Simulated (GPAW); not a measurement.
## 1 ML Ni on Pt(111), fcc site, 3 substrate layers: which magnetic order is lowest

Wanted: the moments of 1 ML Ni on Pt(111), fcc site, 3 substrate layers and the energy of each order that was tried.

Program: GPAW 26.7.0. Level of theory: PBE; plane waves with GPAW's PAW setups, scalar-relativistic. Results are calculated unless marked as measured.

## 1. The structure

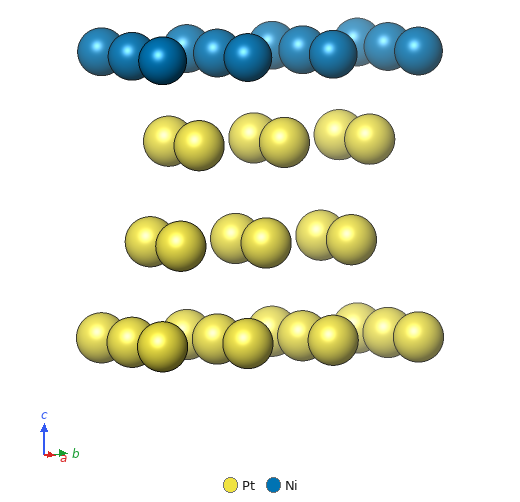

The cell as given, from the side, with the c axis up (platinum yellow, nickel blue). 2×3×1 cells are drawn. Some periodic images of atoms are drawn too.

The cell holds 4 atoms: 3 Pt and 1 Ni. Cell: a = 2.773 Å, b = 2.773 Å, c = 20.611 Å, α = 90.0°, β = 90.0°, γ = 120.0°. pseudomorphic film on the substrate's lattice, hard-sphere layer spacings, unrelaxed, 14 A of vacuum. Vacuum lies along c.

As a file:

```
Pt Ni
1.0
     2.77313    0.00000    0.00000
    -1.38657    2.40160    0.00000
     0.00000    0.00000   20.61067
Pt Ni
3 1
Direct
  0.00000 0.00000 0.33963
  0.66667 0.33333 0.44949
  0.33333 0.66667 0.55935
  0.00000 0.00000 0.66037
```

## 2. Run 1 (ferro +)

The parallel start comes first: it fits the smallest cell, keeps the most symmetry and shows whether parallel moments form.

order1.py reads:

```python
import json
import numpy as np
from ase import Atoms
from ase.parallel import paropen, parprint
from gpaw import GPAW

atoms = Atoms(['Pt', 'Pt', 'Pt', 'Ni'],
    cell=[[2.773131, 0.0, 0.0],
         [-1.386566, 2.401602, 0.0],
         [0.0, 0.0, 20.610674]],
    scaled_positions=[[0.0, 0.0, 0.33963],
         [0.666667, 0.333333, 0.449488],
         [0.333333, 0.666667, 0.559346],
         [0.0, 0.0, 0.66037]],
    pbc=True,
    magmoms=[0.0, 0.0, 0.0, 1.0])
atoms.calc = GPAW(mode={'name': 'pw', 'ecut': 500},
    xc='PBE',
    kpts={'size': (14, 14, 1), 'gamma': True},
    occupations={'name': 'fermi-dirac', 'width': 0.05},
    convergence={'density': 1e-05, 'energy': 1e-05},
    maxiter=250,
    symmetry={'tolerance': 1e-4},
    txt='order1.txt')
e = atoms.get_potential_energy(force_consistent=True)
res = {'free_energy': e, 'energy_sigma0': atoms.get_potential_energy(), 'fermi_energy': atoms.calc.get_fermi_level()}
res['moments'] = atoms.get_magnetic_moments().tolist()
res['total'] = atoms.get_magnetic_moment()
parprint('site moments (muB):', np.round(res['moments'], 3))
parprint(f"total moment: {res['total']:.3f} muB")
parprint(f'free energy: {e:.6f} eV')
atoms.calc.write('order1.gpw')
with paropen('results.json', 'w') as f:
    json.dump(res, f)
```

Run with:

```
> OMP_NUM_THREADS=1 mpirun -n 4 gpaw python order1.py > order1.log
```

Numbers of over 12 decimals in the logs are rounded to 6 here.

What it wrote:

```text
site moments (muB): [0.09  0.16  0.26  0.894]
total moment: 1.337 muB
free energy: -25.055021 eV

--- order1.txt ---
Input parameters:
  mode=PW(ecut=500),
  convergence={'density': 1e-05, 'energy': 1e-05},
  kpts=MonkhorstPack(size=(14, 14, 1), gamma=True),
  maxiter=250,
  occupations=Occupations(name='fermi-dirac', width=0.05),
  symmetry=Symmetry(tolerance=0.0001),
  xc=XC(name='PBE')

Diagonalizing LCAO Hamiltonian
Converting LCAO to pw mode

       Ni

        Pt

           Pt

       Pt

Atoms  # Å, Bohr magnetons
|   | symbol |         x |        y |         z |    initial magnetic moments |
|---|--------|-----------|----------|-----------|-----------------------------|
| 0 |     Pt |  0.000000 | 0.000000 |  7.000003 | ( 0.0000,  0.0000,  0.0000) |
| 1 |     Pt |  1.386567 | 0.800533 |  9.264251 | ( 0.0000,  0.0000,  0.0000) |
| 2 |     Pt | -0.000002 | 1.601069 | 11.528498 | ( 0.0000,  0.0000,  0.0000) |
| 3 |     Ni |  0.000000 | 0.000000 | 13.610671 | ( 0.0000,  0.0000,  1.0000) |

Unit cell  # Å
| periodic |         x |        y |         z |   lengths |     angles |
|----------|-----------|----------|-----------|-----------|------------|
|      yes |  2.773131 | 0.000000 |  0.000000 |  2.773131 |  90.000000 |
|      yes | -1.386566 | 2.401602 |  0.000000 |  2.773131 |  90.000000 |
|      yes |  0.000000 | 0.000000 | 20.610674 | 20.610674 | 120.000008 |

Number of symmetries: 6

BZ-sampling:
  Number of BZ points: 196
  Number of IBZ points: 24

  Monkhorst-Pack size: [14, 14, 1]
  Monkhorst-Pack shift: [0.035714, 0.035714, 0.0]

K-points  # in reciprocal-cell coordinates
|     |                                coordinates |     weight |
|-----|--------------------------------------------|------------|
|   0 | (  0.00000000,   0.00000000,   0.00000000) | 0.00510204 |
|   1 | (  0.07142857,   0.00000000,   0.00000000) | 0.03061224 |
|   2 | (  0.14285714,  -0.07142857,   0.00000000) | 0.03061224 |
|   3 | (  0.14285714,   0.00000000,   0.00000000) | 0.03061224 |
|   4 | (  0.21428571,  -0.07142857,   0.00000000) | 0.06122449 |
|   5 | (  0.21428571,   0.00000000,   0.00000000) | 0.03061224 |
|   6 | (  0.28571429,  -0.14285714,   0.00000000) | 0.03061224 |
|   7 | (  0.28571429,  -0.07142857,   0.00000000) | 0.06122449 |
|   8 | (  0.28571429,   0.00000000,   0.00000000) | 0.03061224 |
|   9 | (  0.35714286,  -0.14285714,   0.00000000) | 0.06122449 |
| ... |                                            |            |
|  23 | (  0.50000000,   0.50000000,   0.00000000) | 0.01530612 |

Plane wave coefficients: 3521
Cutoff: 500.0 eV

Spin-components: 2 (collinear spins)
Bands:           43
Projectors:      24
Spin-degeneracy: 1
Datatype:        complex128

Parallelization:
  kpt:    4
  domain: 1
  band:   1

Density:
  Valence electrons: 64.0
  Components: 2
  Grid points: [ 15  15 108]
  Charge: 0.0  # |e|

Potential:
  Grid points: [ 15  15 108]

species:
  Pt:
    name:    Platinum
    Z:       78.0
    valence: 16
    core:    62
    charge:  0.0  # [|e|]
    compensation charges:
      type: gauss
      rc: 0.41  # [Å]
      lmax: 2
    cutoffs:
      filter: 2.26  # [Å]
      core: 2.26  # [Å]
    projectors
    | kind |    occ | energy [eV] | rcut [Å] |
    |------|--------|-------------|----------|
    |   6s |  1.000 |      -5.628 |    1.307 |
    |   5p |  6.000 |     -56.051 |    1.371 |
    |   6p |  0.000 |      -0.845 |    1.371 |
    |   5d |  9.000 |      -6.153 |    1.307 |
    |    s |        |      21.583 |    1.307 |
    |    d |        |      21.058 |    1.307 |

    Using partial waves for Pt as LCAO basis

  Ni:
    name:    Nickel
    Z:       28.0
    valence: 16
    core:    12
    charge:  0.0  # [|e|]
    compensation charges:
      type: gauss
      rc: 0.36  # [Å]
      lmax: 2
    cutoffs:
      filter: 2.14  # [Å]
      core: 1.98  # [Å]
    projectors
    | kind |    occ | energy [eV] | rcut [Å] |
    |------|--------|-------------|----------|
    |   4s |  2.000 |      -5.642 |    1.164 |
    |   3p |  6.000 |     -71.394 |    1.207 |
    |   4p |  0.000 |      -1.226 |    1.207 |
    |   3d |  8.000 |      -8.875 |    1.138 |
    |    s |        |      21.570 |    1.164 |
    |    d |        |      18.337 |    1.138 |

    Using partial waves for Ni as LCAO basis

Reference energy: -1542494.086750  # eV

eigensolver:
  PPCG
  Converge bands: occupied
  niter=2

density mixing:
  MSR1-Mixer
  Pratt-step length: 0.05
  Maximum mixing coefficient: 0.75
  Old densities: 10
  SVD Regularization: 0.005
  Good broyden scale: 1.0
  Trust region scale: 1.0
  Backstep threshold: 4.0
  History deletion threshold: 6.0
  Fourier metric: weight=20.0, sigma=0.015

occupation numbers:
  Fermi-Dirac:
    width: 0.0500  # eV

poisson solver:
  ecut: 4000.0  # eV

xc functional:
  name: PBE with 2 nearest neighbor stencil

convergence criteria:
- Maximum integral of absolute [dens]ity change: 1e-05 electrons / valence electron
- Maximum [total energy] change in last 3 cyles: 1e-05 eV / valence electron
- Maximum integral of absolute [eigenst]ate change: 4e-08 eV^2 / valence electron
maximum number of iterations: 250

SCF iterations
|iter     |      energy | eigst |  dens |  magmom |
|---------|-------------|-------|-------|---------|
|iter:   1|       0s |  -31.658500 | +0.31 |       |  +1.0004|
|iter:   2|       3s |  -32.070475 | -0.86 | -0.96 |  +0.9519|
|iter:   3|       6s |  -27.539064 | -1.45 | -0.91 |  +0.9807|
|iter:   4|       9s | -111.326183 | +0.38 | -1.05 |  +0.7474|
|iter:   5|      12s |  -25.322138 | +0.16 | -0.52 |  +0.8664|
|iter:   6|      15s |  -26.546733 | -1.10 | -1.34 |  +0.8929|
|iter:   7|      18s |  -25.476710 | -1.50 | -1.14 |  +0.7931|
|iter:   8|      21s |  -25.095946 | -2.52 | -1.29 |  +0.8101|
|iter:   9|      24s |  -25.806439 | -2.42 | -1.64 |  +0.7758|
|iter:  10|      27s |  -25.030039 | -2.48 | -1.19 |  +0.8044|
[... 15 iterations left out ...]
|iter:  26|      75s |  -25.021474 | -4.74 | -2.97 |  +1.3174|
|iter:  27|      78s |  -25.021498 | -5.77 | -3.70 |  +1.3286|
|iter:  28|      81s |  -25.021552c| -6.32 | -3.67 |  +1.3334|
|iter:  29|      84s |  -25.021516c| -6.98 | -3.65 |  +1.3349|
|iter:  30|      87s |  -25.021523c| -7.39 | -3.80 |  +1.3356|
|iter:  31|      90s |  -25.021517c| -7.84c| -4.32 |  +1.3362|
|iter:  32|      91s |  -25.021513c| -7.50c| -4.93 |  +1.3364|
|iter:  33|      94s |  -25.021507c| -7.69c| -4.99 |  +1.3368|
|iter:  34|      96s |  -25.021509c| -8.01c| -4.97 |  +1.3369|
|iter:  35|      97s |  -25.021505c| -8.13c| -5.18c|  +1.3371|

Converged in 35 steps
Energy contributions relative to reference atoms: (reference = -1542494.086750)

Energy contributions:
  Kinetic:         -17.633282
  Coulomb:          12.687770
  Zero:             -1.506761
  External:          0.000000
  Xc:              -18.535717
  Entropy:          -0.067031
  Spinorbit:         0.000000
  ----------------------------
  Free energy:     -25.055021
  Extrapolated:    -25.021505

dipole moment: (-7.522818, -13.034497, 0.052635)  # |e|*Ang

Total magnetic moment: (0.000000, 0.000000, 1.337057)

Local magnetic moments
|        x |        y |        z |
|----------|----------|----------|
| 0.000000 | 0.000000 | 0.090340 |  # Pt   0
| 0.000000 | 0.000000 | 0.160071 |  # Pt   1
| 0.000000 | 0.000000 | 0.260441 |  # Pt   2
| 0.000000 | 0.000000 | 0.893525 |  # Ni   3

Fermi level: 1.556
Eigenvalues  # (at kpt = [0.000, 0.000, 0.000])
| band index |      eig [eV] | occ [0-1] |      eig [eV] | occ [0-1] |
|------------|---------------|-----------|---------------|-----------|
|          0 |       -62.190 |     1.000 |       -61.110 |     1.000 |
|        ... |               |           |               |           |
|         27 |         0.060 |     1.000 |         0.360 |     1.000 |
|         28 |         0.060 |     1.000 |         0.360 |     1.000 |
|         29 |         0.262 |     1.000 |         0.829 |     1.000 |
|         30 |         0.262 |     1.000 |         0.829 |     1.000 |
|         31 |         0.748 |     1.000 |         1.296 |     0.994 |
|         32 |         0.748 |     1.000 |         1.296 |     0.994 |
|         33 |         1.208 |     0.999 |         1.304 |     0.994 |
|         34 |         1.411 |     0.948 |         1.729 |     0.030 |
|         35 |         1.411 |     0.948 |         1.729 |     0.030 |
|         36 |         2.258 |     0.000 |         2.254 |     0.000 |
|         37 |         6.486 |     0.000 |         6.465 |     0.000 |
|         38 |         6.887 |     0.000 |         6.901 |     0.000 |
|         39 |         8.297 |     0.000 |         8.304 |     0.000 |
|         40 |         9.203 |     0.000 |         9.240 |     0.000 |
|         41 |        11.464 |     0.000 |        11.489 |     0.000 |
|         42 |        11.798 |     0.000 |        11.814 |     0.000 |

No gap
No difference between direct/indirect transitions
```

Run time: 1.7 min. Hardware: 4 MPI ranks of Arm Neoverse V1, shared host; peak memory 1 GiB; 7 min of CPU time.

Spin moment in the augmentation sphere by atom:

```tsv
atom	spin moment in the augmentation sphere (μB)
Pt1	0.090
Pt2	0.160
Pt3	0.260
Ni4	0.894
```

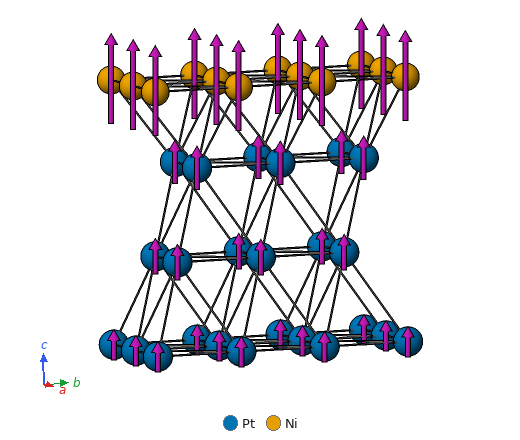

Spin moment in the augmentation sphere as arrows, the longest 0.894 μB. Up and down stand for the sign. Arrows give size and sign along the axis of quantisation, drawn up and down the page. Each arrow also spans its atom, so small moments look longer than they are. 2×3×1 cells are drawn. Some periodic images of atoms are drawn too.

This step gave:

```
magnetization : 1.337 μB
final state   : ferromagnetic
```

After 35 cycles the largest moment stands at 0.894 μB.

[end of part 1 of 2]

[Logs and program files are shortened in this print: banners, set-up blocks, solver, clock and traceback lines can be left out without a mark of their own.]

[Logs are printed without paths, hosts, clocks, repeated set-up lines and the standing remarks that a program may print on its own settings, such as how far it seeks lower states.]

[Hosts, paths, dates, database ids (printed as entryN), source tags and the programs' standing remarks are cut or masked in the printed files.]

[Where a cell is said to come from a database of computed structures, the database is the Materials Project.]
